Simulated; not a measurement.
# AlPd2: a trial structure relaxed

Where does AlPd2 go from the start given, cadmium chloride type (R-3m, No. 166)?

Method: DFT PBE, scalar-relativistic, plane waves, PAW.

### 1 Starting point

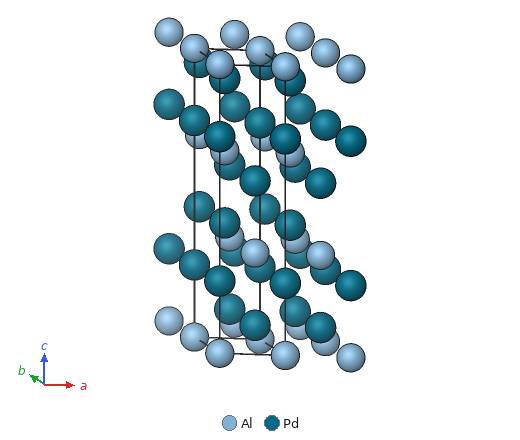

Start, viewed slightly off an axis; aluminium light blue, palladium blue. 2×2×1 cells are drawn. Atoms on the faces are drawn again on the opposite ones. The cell drawn here is the conventional one.

Coordinates:

```cif
data_structure
_symmetry_space_group_name_H-M 'R-3m:H'
_symmetry_Int_Tables_number 166
_cell_length_a 3.2254
_cell_length_b 3.2254
_cell_length_c 14.6124
_cell_angle_alpha 90.000
_cell_angle_beta 90.000
_cell_angle_gamma 120.000
_cell_volume 131.65
loop_
_atom_site_label
_atom_site_type_symbol
_atom_site_symmetry_multiplicity
_atom_site_Wyckoff_symbol
_atom_site_fract_x
_atom_site_fract_y
_atom_site_fract_z
_atom_site_occupancy
Al1 Al 3 a 0.00000 0.00000 0.00000 1
Pd1 Pd 6 c 0.00000 0.00000 0.75000 1
```

### 2 Quick check of gap, pressure and forces

The input, input.yaml:

```yaml
crystal:
  lattice:
    - [1.6127154604, 0.9311017052, 4.8708132438]
    - [-1.6127154604, 0.9311017052, 4.8708132438]
    - [0.0, -1.8622034104, 4.8708132438]
  atoms:
    - { symbol: Al, position: [0.0, 0.0, 0.0] }
    - { symbol: Pd, position: [0.75, 0.75, 0.75] }
    - { symbol: Pd, position: [0.25, 0.25, 0.25] }
basis:
  ecutwfc: 420
kpoints:
  mp_grid: { grid: [6, 6, 6] }
hamiltonian:
  xc: pbe
scf:
  occupations: { method: gaussian, width: 0.1 }
  lower_state_search: "off"
output:
  forces: true
  stress: true
  eigenvalues: true
```

Command:

```sh
$ dft run input.yaml --threads 1 --pin off --max-ram 2560MiB --backend cpu --events-out ev --progress --plain --runs-dir out
```

Standard output, shortened:

```text
Warning: RAYON_NUM_THREADS=1 ignored (pool sized by the plan → 1); use --threads N
[...]
Pseudopotentials: kind: paw
Pseudopotential: Al, paw, valence charge 3, recommended cutoff 420 eV (normal), Al.paw
Pseudopotential: Pd, paw, valence charge 18, recommended cutoff 420 eV (normal), Pd.paw
Functional definition: PBE
[...]
Crystal: 3 atoms, lattice volume = 43.884 Å³
Basis set: ecut = 420 eV, 881 PW (Γ), FFT grids on a1−a3, a2−a3, a3, exchange–correlation on 48×48×72 points (8 copies of the dense FFT grid, shifted against one another)
Bands: 24, of which v1, the nominal top of the filled ones, is band 20 counted from 1 (19 counted from 0)
Symmetry: 12 space group operations
[...]
SCF iter   6: F=-14483.050544 eV  HF=-14483.050544 eV  |F-HF|=4.17e-9  |Δ(HF+E_count)|=   1.18e-7  Δρ=4.77e-6  dr2=7.02e-9  ethr=2.56e-10  ⟨swp⟩=5.5  Hψ=3131  notcnv=0
[...]
SCF converged after 6 iterations
Free energy (F): -14483.050544 eV
[...]
E sigma→0 (E₀):  -14483.048563 eV
Entropy (-TS):   -0.003963 eV (-1.321 meV/atom)
Fermi energy:    16.691982 eV
[...]
--- Forces (eV/Å), atoms counted from 1 ---
  atom   1  Al     0.00000000     0.00000000    -0.00000000
  atom   2  Pd     0.00000000     0.00000000     4.16441190
  atom   3  Pd    -0.00000000    -0.00000000    -4.16441190
[...]
--- Stress (GPa, compression-positive) ---
       38.381540       0.000000       0.000000
        0.000000      38.381540       0.000000
        0.000000       0.000000      27.825150
  P = ⅓ Tr σ = 34.8627 GPa (348.627 kbar)
--- Band table (eV; the first three rows and the last of 32) ---
[... band rows left out ...]
[...]
```

Wall time 1.4 s (1 thread of Arm Neoverse V2, shared host); peak memory 0.3 GiB.

The probe gives pressure 34.9 GPa, largest force 4.16 eV/Å, gap on this mesh none (metal). With stress or forces this large, a rough relaxation on a coarse mesh goes ahead of the careful one.

[end of part 1 of 3]
